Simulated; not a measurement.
# Geometry relaxation, with input and output: SiH$_{2}$O

The run: geometry relaxation of SiH$_{2}$O. Method and program: RKS PBE0-D4/def2-TZVP.

The input holds or restrains some coordinates. Figures and captions count atoms from 1; the log counts them from 0 in places.

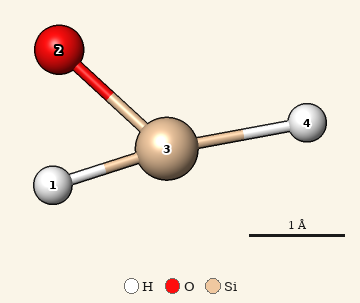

*The structure as given in the input (ball-and-stick view, seen at a tilt; atoms are numbered from 1 in the order of the input).*

**Summary**

| quantity | value |
| --- | --- |
| outcome | converged under the restraints of the input |
| total energy | −9949.2049 eV |
| mean-field energy | −9949.1695 eV |
| largest force (length of the vector) at the end, held atoms and coordinates included | 6.917 eV/Å |
| hardware | 1 thread of Intel Xeon (Granite Rapids), 16 GiB of memory available, shared host |
| wall time | 2.3 s |
| peak memory | 0.13 GiB |

**The input**
```yaml
crystal:
  periodic: [false, false, false]
  atoms:
    - { symbol: H, position_ang: [-1.176195, 0.113406, 0.163429] }
    - { symbol: O, position_ang: [-0.477945, -0.077505, -1.133192] }
    - { symbol: Si, position_ang: [0.090841, 0.023942, 0.304491] }
    - { symbol: H, position_ang: [1.563299, -0.059743, 0.665272] }
basis:
  gaussian: { orbitals: def2-TZVP }
hamiltonian:
  xc: pbe0
  dispersion: d4
output:
  forces: true
relax:
  f_tol: 0.02
  max_steps: 50
  escape_saddle: false
  constraints: [{ distance: [0, 2] }, { distance: [0, 1] }]
scf:
  lower_state_search: "off"
```

Launch command:
```bash
dft run input.yaml --threads 1 --pin off --max-ram 2560MiB --backend cpu --events-out ev --progress --plain --runs-dir out
```

**Output**
```
The last accepted step is kept in [file] (removed where the run ends without a failure and the disk answers)
Engine: dft, x86_64-unknown-linux-gnu
Functional definition: PBE0
  parameter a = 0.25
  parameter kappa = 0.804
  parameter beta = 0.06672455060314922
  exchange = (1 - a)*pbe_x(kappa = kappa, mu = beta*pi^2/3) + a*exact_x
  correlation = pbe_c(beta = beta)
these checks for a lower state are left out or cut short: stability, starts, cluster_reference, orbital_swaps, neighbouring_geometries, increment
507 factors; their error is unknown
mean field evaluation 1: about -9939.8138 eV, gradient 6.9e1 eV
mean field evaluation 2: about -9812.5257 eV, gradient 2.0e2 eV
mean field evaluation 4: about -9948.9873 eV, gradient 7.5e0 eV
mean field evaluation 8: about -9949.1223 eV, gradient 3.4e-2 eV
mean field evaluation 16: about -9949.1594 eV, gradient 1.1e-5 eV
mean field -9949.15939356 eV, -365.6248639307 hartree, gradient 1.9e-6 eV, S^2 0.000000; 0 other end points of the search recorded, 0 dependent functions left out
the calculation of the forces begins
reference -9949.15941677 eV, -365.6248647840 hartree; 12, 12 occupied and 68, 68 virtual orbitals, 507 factors
relax step   1: F+E_penalty+E_count = -9949.19478902 eV  Δ(F+E_penalty+E_count) = +0.000e0 eV  max|allowed force component| = 5.561e-1 eV/Å  Δτ_max = 0.0000 Å  (17 SCF iters, accepted)
  distance H 0 - Si 2 held at 1.277999 Å   reaction = -5.8164e0 eV/Å
  distance H 0 - O 1 held at 1.485000 Å   reaction = -1.9081e0 eV/Å
these checks for a lower state are left out or cut short: stability, starts, cluster_reference, orbital_swaps, neighbouring_geometries, increment
507 factors; their error is unknown
mean field -9949.16519472 eV, -365.6250771197 hartree, gradient 6.0e-7 eV, S^2 0.000000; 0 other end points of the search recorded, 0 dependent functions left out
the calculation of the forces begins
reference -9949.16521799 eV, -365.6250779747 hartree; 12, 12 occupied and 68, 68 virtual orbitals, 507 factors
relax step   2: F+E_penalty+E_count = -9949.20059704 eV  Δ(F+E_penalty+E_count) = -5.808e-3 eV  max|allowed force component| = 3.957e-1 eV/Å  Δτ_max = 0.0131 Å  (22 SCF iters, accepted)
  distance H 0 - Si 2 held at 1.277999 Å   reaction = -5.7291e0 eV/Å
  distance H 0 - O 1 held at 1.485000 Å   reaction = -2.0778e0 eV/Å
these checks for a lower state are left out or cut short: stability, starts, cluster_reference, orbital_swaps, neighbouring_geometries, increment
507 factors; their error is unknown
mean field evaluation 32: about -9949.1692 eV, gradient 4.7e-4 eV
mean field -9949.16919745 eV, -365.6252242171 hartree, gradient 7.2e-7 eV, S^2 0.000000; 0 other end points of the search recorded, 0 dependent functions left out
the calculation of the forces begins
reference -9949.16922077 eV, -365.6252250743 hartree; 12, 12 occupied and 68, 68 virtual orbitals, 507 factors
relax step   3: F+E_penalty+E_count = -9949.20462759 eV  Δ(F+E_penalty+E_count) = -4.031e-3 eV  max|allowed force component| = 1.230e-1 eV/Å  Δτ_max = 0.0222 Å  (22 SCF iters, accepted)
  distance H 0 - Si 2 held at 1.277999 Å   reaction = -5.6421e0 eV/Å
  distance H 0 - O 1 held at 1.485000 Å   reaction = -2.4599e0 eV/Å
these checks for a lower state are left out or cut short: stability, starts, cluster_reference, orbital_swaps, neighbouring_geometries, increment
507 factors; their error is unknown
mean field -9949.16938844 eV, -365.6252312360 hartree, gradient 6.7e-7 eV, S^2 0.000000; 0 other end points of the search recorded, 0 dependent functions left out
the calculation of the forces begins
reference -9949.16941178 eV, -365.6252320935 hartree; 12, 12 occupied and 68, 68 virtual orbitals, 507 factors
relax step   4: F+E_penalty+E_count = -9949.20480427 eV  Δ(F+E_penalty+E_count) = -1.767e-4 eV  max|allowed force component| = 5.067e-2 eV/Å  Δτ_max = 0.0062 Å  (21 SCF iters, accepted)
  distance H 0 - Si 2 held at 1.277999 Å   reaction = -5.5880e0 eV/Å
  distance H 0 - O 1 held at 1.485000 Å   reaction = -2.4093e0 eV/Å
these checks for a lower state are left out or cut short: stability, starts, cluster_reference, orbital_swaps, neighbouring_geometries, increment
507 factors; their error is unknown
mean field -9949.16948448 eV, -365.6252347652 hartree, gradient 7.7e-7 eV, S^2 0.000000; 0 other end points of the search recorded, 0 dependent functions left out
the calculation of the forces begins
reference -9949.16950780 eV, -365.6252356225 hartree; 12, 12 occupied and 68, 68 virtual orbitals, 507 factors
relax step   5: F+E_penalty+E_count = -9949.20490528 eV  Δ(F+E_penalty+E_count) = -1.010e-4 eV  max|allowed force component| = 1.590e-3 eV/Å  Δτ_max = 0.0028 Å  (14 SCF iters, accepted)
  distance H 0 - Si 2 held at 1.277999 Å   reaction = -5.6094e0 eV/Å
  distance H 0 - O 1 held at 1.485000 Å   reaction = -2.4180e0 eV/Å
```

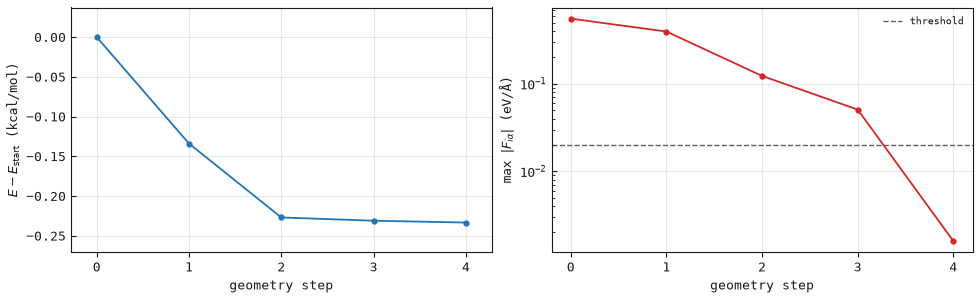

*Progress of the restrained relaxation, step by step (the first geometry is step 0 here and step 1 in the log).*

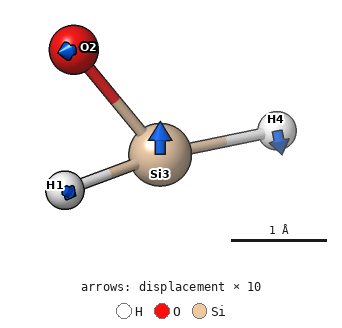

*The starting structure with the displacements as blue arrows, magnified 10 times (ball-and-stick view, seen at a tilt). The two geometries are laid on each other by the best rigid fit.*

The energy falls by 0.23 kcal/mol in 4 geometry steps. The largest force component left free by the constraints goes from 0.56 to 0.0016 eV/Å. The largest move after the best rigid fit is that of Si3, 0.036 Å. By element the largest moves are Si 0.036 Å, H 0.027 Å, O 0.022 Å. Among the contacts that change: O2–Si3 1.549 → 1.537 Å. Among the angles that change: H1–Si3–H4 172.6° → 168.2°, O2–Si3–H4 125.0° → 129.0°. (Atoms are counted from 1 in the order of the input.)

```
Total energy: -9949.20492861 eV, -365.6265373131 hartree
Atom 0 at    -1.165145     0.113730     0.175221 Å, force    -6.661474     0.723822     1.716237 eV/Å
Atom 1 at    -0.499416    -0.076288    -1.138523 Å, force     1.084520    -0.309424    -2.138878 eV/Å
Atom 2 at     0.105710     0.019301     0.271632 Å, force     5.578544    -0.414433     0.423312 eV/Å
Atom 3 at     1.558851    -0.056643     0.691670 Å, force    -0.001590     0.000036    -0.000671 eV/Å
Dipole moment:     0.325370     0.031905     0.569049 e Å
Checks for a lower state left out: stability, starts, cluster_reference, orbital_swaps, neighbouring_geometries, increment
```

**Trajectory as extended XYZ (Å, eV, eV/Å), 5 frames, from step=1 to step=5**
```
4
Properties=species:S:1:pos:R:3:forces:R:3 step=1 energy=-9949.19479
H    -1.1762    0.1134    0.1634   -6.7131   0.6743   1.1969
O    -0.4779   -0.0775   -1.1332    1.0093  -0.2277  -1.4057
Si    0.0908    0.0239    0.3045    5.7926  -0.4666   0.0859
H     1.5633   -0.0597    0.6653   -0.0887   0.0199   0.1229
4
Properties=species:S:1:pos:R:3:forces:R:3 step=2 energy=-9949.20060
H    -1.1719    0.1135    0.1677   -6.6976   0.6920   1.3809
O    -0.4860   -0.0771   -1.1355    1.0567  -0.2543  -1.6264
Si    0.0967    0.0223    0.2929    5.6824  -0.4494   0.1655
H     1.5613   -0.0586    0.6749   -0.0414   0.0116   0.0800
4
Properties=species:S:1:pos:R:3:forces:R:3 step=3 energy=-9949.20463
H    -1.1667    0.1138    0.1749   -6.6603   0.7234   1.7154
O    -0.4966   -0.0763   -1.1367    1.0224  -0.3184  -2.2759
Si    0.1041    0.0195    0.2722    5.6600  -0.4076   0.5527
H     1.5592   -0.0569    0.6896   -0.0221   0.0026   0.0078
4
Properties=species:S:1:pos:R:3:forces:R:3 step=4 energy=-9949.20480
H    -1.1640    0.1137    0.1758   -6.6602   0.7251   1.7335
O    -0.5019   -0.0762   -1.1398    1.1225  -0.3068  -2.0838
Si    0.1070    0.0191    0.2701    5.5328  -0.4167   0.3626
H     1.5589   -0.0564    0.6939    0.0049  -0.0017  -0.0123
4
Properties=species:S:1:pos:R:3:forces:R:3 step=5 energy=-9949.20491
H    -1.1651    0.1137    0.1752   -6.6615   0.7238   1.7162
O    -0.4994   -0.0763   -1.1385    1.0845  -0.3094  -2.1389
Si    0.1057    0.0193    0.2716    5.5785  -0.4144   0.4233
H     1.5589   -0.0566    0.6917   -0.0016   0.0000  -0.0007
```
